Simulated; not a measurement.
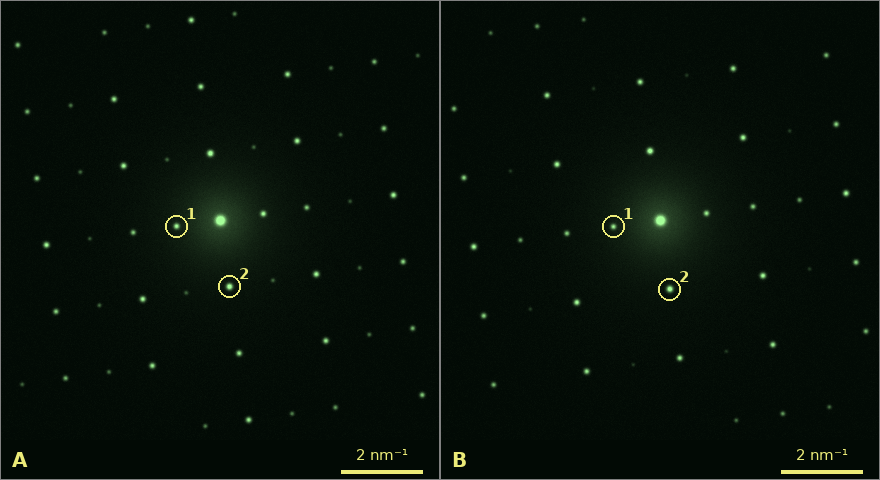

Kinematic electron diffraction patterns (300 kV, B = 0.5 Å², same scale) along [110] of the run's own cell, for the start and the end of one relaxation of Na3I2 with DFT PBE, scalar-relativistic, plane waves, PAW. k mesh 6×6×6. The start is a generated model structure, and the relaxation ends in the nearest stationary point of its symmetry, not necessarily the ground state. Spot 1 is 0 0 -1 and spot 2 is -1 1 0 in both.

Start structure:

```
Na I
1.0
     6.69201    0.00000    0.00000
    -3.34600    5.79545    0.00000
     0.00000    0.00000    8.59550
Na I
3 2
Direct
  0.68655 0.68655 0.00000
  0.31345 0.00000 0.00000
  0.00000 0.31345 0.00000
  0.00000 0.00000 0.25261
  0.00000 0.00000 0.74739
```

Q: Which pattern belongs to the start structure, and which to the relaxed one?

A: B is the start: its cell gives d(1) = 8.595 Å, d(2) = 5.795 Å and an angle of 90.0°. A is the relaxed structure, with d(1) = 9.220 Å (+7.3 %), d(2) = 6.003 Å (+3.6 %) and 90.0°.

Q: Name reflections whose intensity changes strongly on relaxation.

A: 1 -1 -1 comes into sight; 0 0 3 goes from 9.3 to 0.97 % of the strongest spot.

Q: What did the relaxation do to the structure and the energy?

A: The volume changed by +15.1 % to 76.74 Å³ an atom; with the mean shift removed, the atoms moved by up to 0.15 Å relative to the cell; the space group stayed P-62m (No. 189); the free energy fell by 5.3 meV an atom. Relaxed cell: a = 6.932 Å, b = 6.932 Å, c = 9.220 Å, α = 90.00°, β = 90.00°, γ = 120.00°.

Timing: the PBE cell relaxation behind this (5 atoms in its input) took 2.9 min of wall time on one thread of AMD EPYC 9B14 (Zen 4), with a peak memory of 0.72 GiB. Launch command: `dft run input.yaml --threads 1 --pin off --max-ram 2560MiB --backend cpu --events-out ev --progress --plain --runs-dir out`. The host was shared with other jobs. The program was a development build.
